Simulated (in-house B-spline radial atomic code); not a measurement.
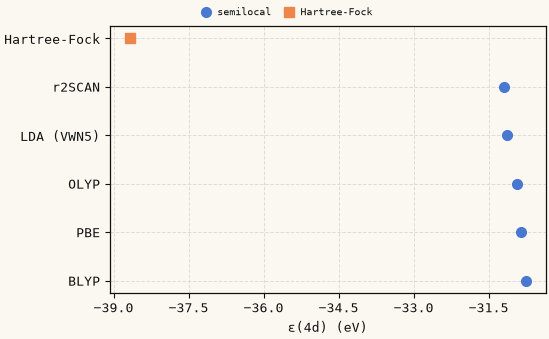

Cd²⁺ (Z = 48, 46 electrons) in the configuration [Kr] 4d10. All runs are non-relativistic, spin-polarised and spherical, computed with an in-house B-spline radial code. Hartree-Fock is the average over the configuration. The plot shows the eigenvalue (eV) of the 4d orbital by 6 methods.

Q: How much do the methods differ, and in which order?

A: The deepest is Hartree-Fock (−38.7) and the shallowest BLYP (−30.8), a spread of 7.92 eV. In order (eV): Hartree-Fock (−38.7), r2SCAN (−31.2), LDA (VWN5) (−31.1), OLYP (−30.9), PBE (−30.9), BLYP (−30.8). On the whole, exact exchange removes self-interaction and deepens occupied levels.

Timing: 6 timed runs behind this took 0.19 to 0.44 s of wall time each (median 0.24 s), on one thread (processor not recorded).
